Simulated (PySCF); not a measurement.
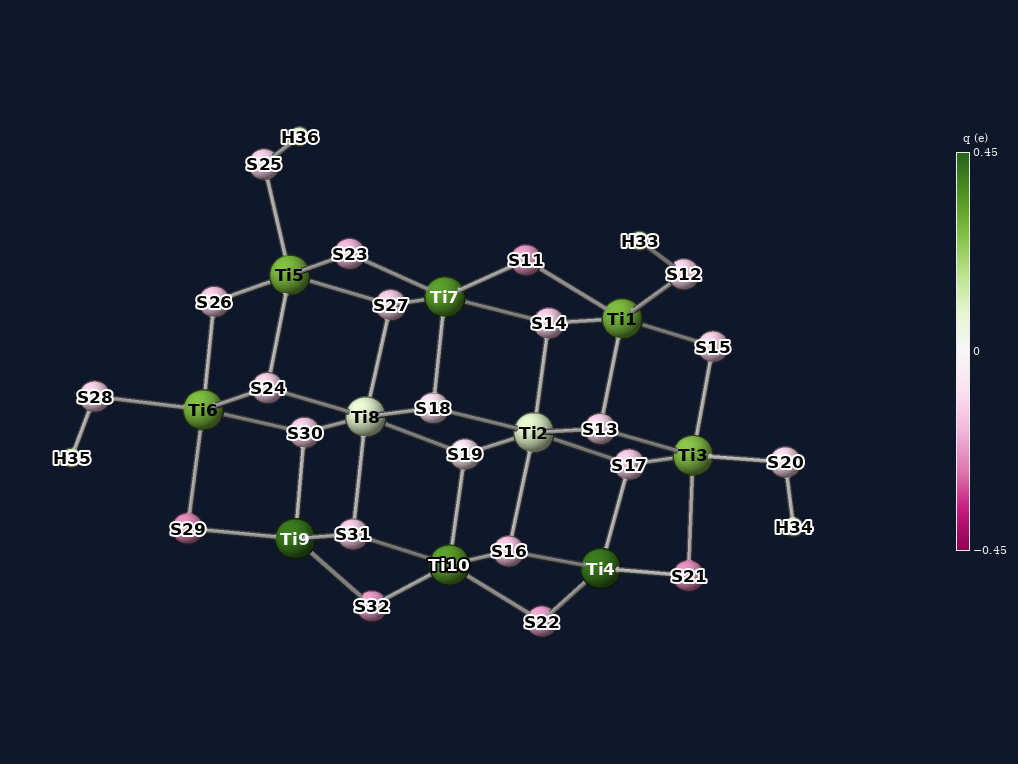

Atoms are coloured by their Mulliken charges. Charge 0, singlet. Computed geometry: GFN1-xTB optimisation. No frequency run is at hand to confirm it as a minimum. Level of theory: PBE0/def2-SVP, gas phase (PySCF 2.14.0).

List the Mulliken charges.

| atom | value (e) |
| --- | --- |
| Ti1 | 0.28 |
| Ti2 | 0.10 |
| Ti3 | 0.26 |
| Ti4 | 0.41 |
| Ti5 | 0.27 |
| Ti6 | 0.27 |
| Ti7 | 0.33 |
| Ti8 | 0.09 |
| Ti9 | 0.41 |
| Ti10 | 0.33 |
| S11 | −0.22 |
| S12 | −0.11 |
| S13 | −0.12 |
| S14 | −0.13 |
| S15 | −0.12 |
| S16 | −0.15 |
| S17 | −0.13 |
| S18 | −0.08 |
| S19 | −0.06 |
| S20 | −0.10 |
| S21 | −0.23 |
| S22 | −0.21 |
| S23 | −0.18 |
| S24 | −0.12 |
| S25 | −0.12 |
| S26 | −0.14 |
| S27 | −0.14 |
| S28 | −0.12 |
| S29 | −0.24 |
| S30 | −0.13 |
| S31 | −0.13 |
| S32 | −0.21 |
| H33 | 0.11 |
| H34 | 0.11 |
| H35 | 0.11 |
| H36 | 0.11 |

Mulliken values depend strongly on the basis set and can even reverse the polarity of a bond. The geometry is semi-empirical. Around Ti such bond lengths and angles can be off by a tenth of an ångström or more and by several degrees, and values that hang on the shape move with them.

Timing: the PySCF run behind this (36 atoms in its input) took 7.9 min of wall time on 8 threads of Intel Xeon Platinum 8259CL, with a peak memory of 6.4 GiB. The host was shared with other jobs.
